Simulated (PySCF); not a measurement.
## Electronic structure of C2HBGa (SMILES [BH+]C#[C][Ga]) (charge +1) in real space

```yaml
atoms:
  - { symbol: C, position_ang: [-0.7508, -2.0101, 0.1803] }
  - { symbol: C, position_ang: [-0.5772, -2.3870, -1.0052] }
  - { symbol: B, position_ang: [-0.9457, -1.5894, 1.5030] }
  - { symbol: Ga, position_ang: [-0.2468, -3.1028, -3.2530] }
  - { symbol: H, position_ang: [-1.1099, -1.2348, 2.6180] }
```

Geometry: B3LYP-D3(BJ)/def2-SVP.

Method: Gaussian-basis quantum chemistry of an isolated molecule with PySCF, energy and nuclear gradient, functional PBE0 (PySCF 2.14.0).

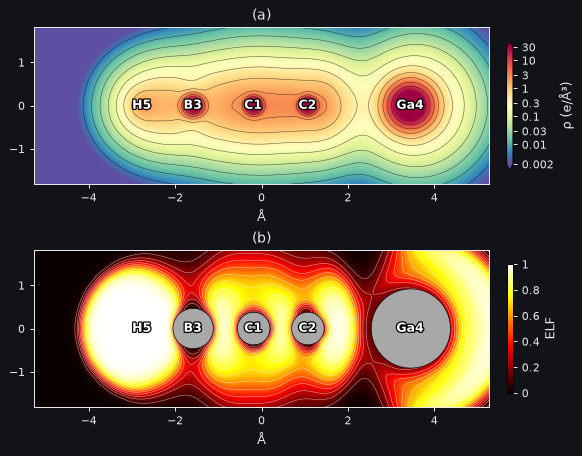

Figure 1. (a) total electron density; (b) electron localisation function on a plane that holds the molecular axis. Grey discs cover the atomic cores in the ELF map.

Q: Interpret the plot.

A: The plane passes through C, B, Ga and H nuclei. C–C (1.26 Å): ρ at the midpoint is about 2.7 e/Å³; the ELF peaks at about 0.90 between the atoms: a short, multiple covalent bond. C–B (1.40 Å): ρ is about 1.9 e/Å³ halfway; the ELF peaks at about 0.95 between the atoms; localised, covalent bonding. C–Ga (2.38 Å): the density is about 0.36 e/Å³ at the midpoint; the ELF peaks at about 1 in the valence shell of C, 0.7 Å from its nucleus, and is about 0.45 at the midpoint. B–H (1.18 Å): the density is about 1.4 e/Å³ at the midpoint; the ELF climbs to about 1 towards the hydrogen, as it does in any bond to H (an ordinary covalent bond to hydrogen).

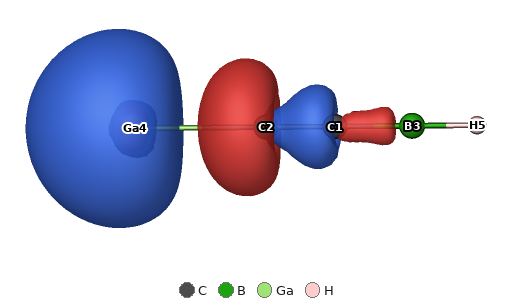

Figure 2. The HOMO at ±0.08 Å⁻³ᐟ² (blue and red are the two phases), seen from one side.

Q: What is the character of this orbital?

A: By Hirshfeld shares it lies mainly on Ga4 (about 70 %) and C2 (about 25 %); it is of σ type. Its energy is −12.67 eV.

Cost: the PySCF run behind this (5 atoms in its input) took 13 s of wall time on 2 threads of Arm Neoverse V2. The host was shared with other jobs.
